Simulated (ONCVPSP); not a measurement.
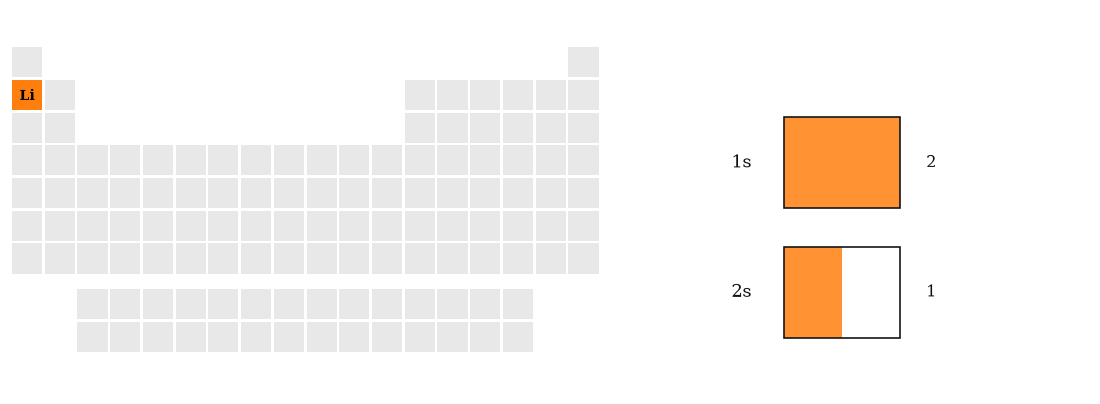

Figure 1. Left, the place of lithium in the periodic table; right, the valence shells of the reference configuration: a box for each of the 2l + 1 orbitals, shaded by the share of the shell that is filled, with the electron count at the right. The shells are those of the unaltered input.

**Pseudopotential generation for Li**

System: lithium (Li, Z = 3), core none, reference valence 1s2 2s1, valence charge 3. (This line and the method describe the unaltered input from which the odd one was made.)
Method: ONCV potential, PBE, non-relativistic, made with ONCVPSP 4.0.1.

**What the run reported**

- outcome: refused by the program
- hardware: 1 CPU thread, shared host

**Diagnosis**

The input is odd on purpose: rc of l = 1 set to 7.00 bohr. The generator stopped with the message “test_data: must have rlmax>rcmax”.

**Input file**
```
# ATOM AND REFERENCE CONFIGURATION
# atsym  z   nc   nv     iexc    psfile
  Li 3.00    0    2        4      upf
#
#   n    l    f
    1    0    2.00
    2    0    1.00
#
# PSEUDOPOTENTIAL AND OPTIMIZATION
# lmax
    1
#
#   l,   rc,      ep,       ncon, nbas, qcut
    0    1.00    0.00    4    9   10.20
    1    7.00    0.19    4    7   11.10
#
# LOCAL POTENTIAL
# lloc, lpopt,  rc(5),   dvloc0
    4    5    0.70    2.00
#
# VANDERBILT-KLEINMAN-BYLANDER PROJECTORs
# l, nproj, debl
    0    2    2.60
    1    2    2.90
#
# MODEL CORE CHARGE
# icmod, fcfact, rcfact
    0    0.00    0.00
#
# LOG DERIVATIVE ANALYSIS
# epsh1, epsh2, depsh
   -3.00    5.00    0.02
#
# OUTPUT GRID
# rlmax, drl
    6.00    0.01
#
# TEST CONFIGURATIONS
# ncnf
    4
# nvcnf
#   n    l    f
    2
    1    0    2.00
    2    0    0.00
#
    2
    1    0    2.00
    2    0    0.50
#
    3
    1    0    2.00
    2    0    0.00
    2    1    1.00
#
    2
    1    0    1.00
    2    0    1.00
#
```

The log's header says scalar-relativistic, as this program prints it for non-relativistic runs too.

Command:
```bash
oncvpspnr.x < Li.dat > Li.out
```

**Output (extracts)**
```
ONCVPSP  (Optimized Norm-Conservinng Vanderbilt PSeudopotential)
scalar-relativistic version 4.0.1

ONCVPSP  (Optimized Norm-Conservinng Vanderbilt PSeudopotential)
scalar-relativistic version 4.0.1 03/01/2019

While it is not required under the terms of the GNU GPL, it is
suggested that you cite D. R. Hamann, Phys. Rev. B 88, 085117 (2013)
in any publication utilizing these pseudopotentials.

test_data: must have rlmax>rcmax
ERROR: test_data found   1 ERROR; stopping
```

The ONCVPSP run behind this lasted 0.01 s of wall time on one thread (processor not recorded).
